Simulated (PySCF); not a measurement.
## Electronic structure of CH$_{11}$NSi$_{3}$ (SMILES CN[SiH2][SiH2][SiH3]) in real space

The calculation's input:

```
{"job": {"kind": "uv", "xc": "CAM-B3LYP", "basis": "def2-SVPD", "nstates": 8, "ntriplets": 3}, "charge": 0, "multiplicity": 1}
C     -2.664062     0.016024     0.568990
N     -1.946424     0.740631    -0.450376
Si    -0.511405     0.156678    -1.201971
Si     1.006868    -0.397008     0.454708
Si     3.230607    -0.089823    -0.092662
H     -3.359724    -0.723073     0.153415
H     -3.233556     0.708285     1.193392
H     -1.947512    -0.508952     1.198767
H     -2.572027     1.303792    -1.007415
H     -0.742457    -0.973918    -2.128760
H     -0.120861     1.295591    -2.040547
H      0.717599     0.326852     1.707093
H      0.813725    -1.803373     0.867140
H      3.453562     1.175042    -0.800724
H      4.136614    -0.071680     1.058076
H      3.731454    -1.146124    -0.977201
```

Launched as:

```sh
OMP_NUM_THREADS=1 python probes_run.py task.json out
```

Geometry: GFN2-xTB.

All numbers below come from CAM-B3LYP/def2-SVPD, SCF density, gas phase (PySCF).

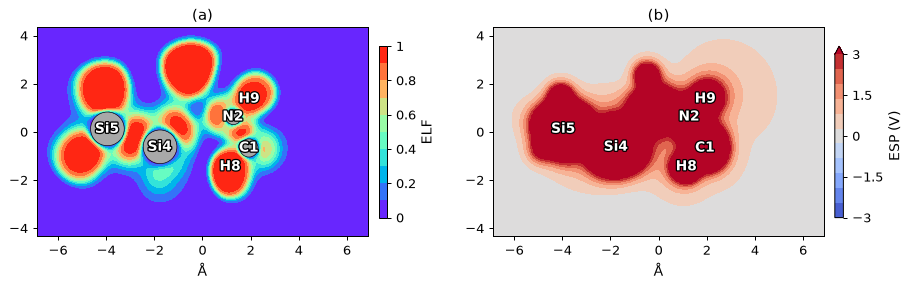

Figure 1. (a) electron localisation function; (b) molecular electrostatic potential on the plane of atoms N2, C1 and H8. Grey discs cover the atomic cores in the ELF map.

### Describe what can be read from this map.

The plane passes through C, N, Si and H nuclei. C–N (1.44 Å): the ELF peaks at about 0.95 between the atoms; a covalent bond. Si–Si (2.31 Å): the ELF peaks at about 1 between the atoms; a covalent bond. N–H (1.01 Å): the ELF climbs to about 1 towards the hydrogen, as it does in any bond to H: an ordinary covalent bond to hydrogen. C–H (1.09 Å): the ELF climbs to about 1 towards the hydrogen; a covalent bond by its length. The potential has no marked negative region in this plane.

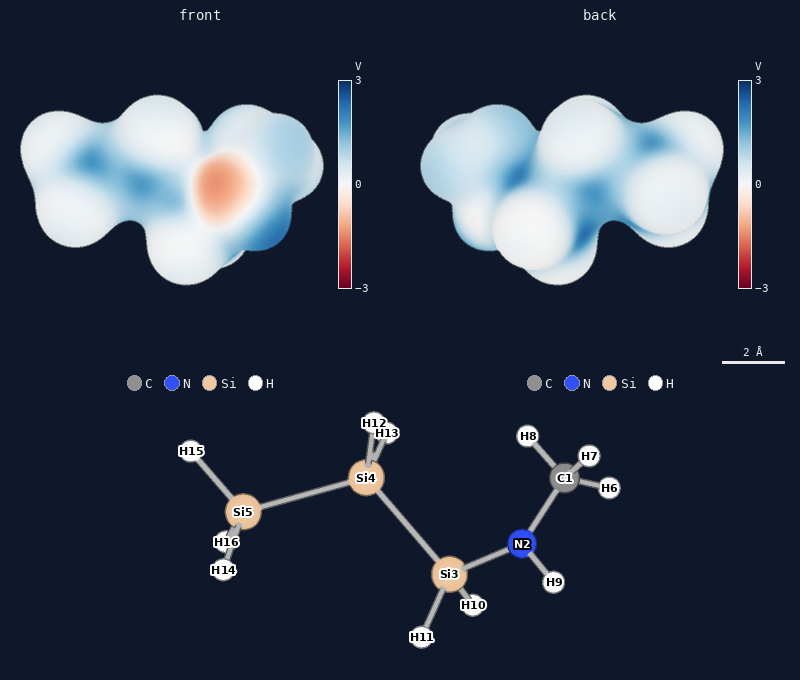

Figure 2. The electrostatic potential painted on the density surface at 0.004 e/bohr³, seen from the front and from behind; the colour scale runs from red (negative) to blue (positive). The bare structure is drawn below in the same view.

### Where is the surface potential most negative and most positive?

The most negative region (about −1.3 V) lies over N2, the most positive (about +2.1 V) over Si3 and H9. N2 is a likely acceptor of a hydrogen bond.

### What dipole moment does the calculation give?

Its dipole moment is 1.39 D.

Run time: the TDDFT CAM-B3LYP/def2-SVPD run behind this (16 atoms in its input) took 64 s of wall time on one thread of Arm Neoverse N1, with a peak memory of 0.92 GiB. The host was shared, so the time is rough.
